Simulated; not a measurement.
```xyz
4
charge -1, multiplicity 1
Br   -0.6353   -1.3399   -1.8558
Se    0.7383    1.6854    1.4063
H     0.4614    0.7726    2.5208
H     0.2643    0.6296    0.3493
```

Geometry: a pair of rigid molecules at a changed separation.

Work out the structure from the coordinates.

Formula BrH₂Se⁻. SMILES: `[Br-].[SeH2]`. Judged by distances it falls into 2 fragments: Br, H2Se. All atoms lie on one plane. Coordination: 1 Se bent.

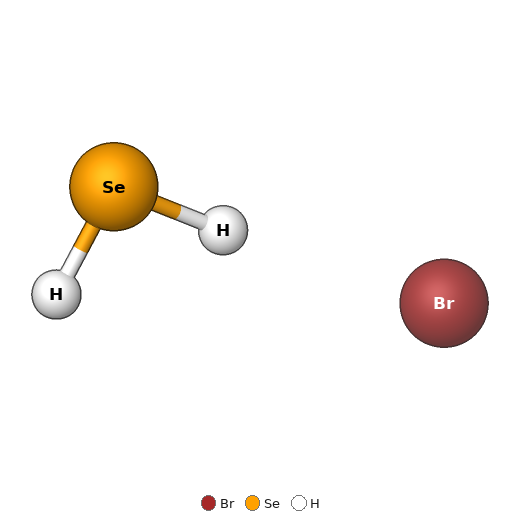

Source: calculation with the program.

The r2SCAN-D4/def2-TZVPPD run behind this (4 atoms in its input) took 3.1 s (wall time) on 2 threads (processor not recorded). The program was a development build.
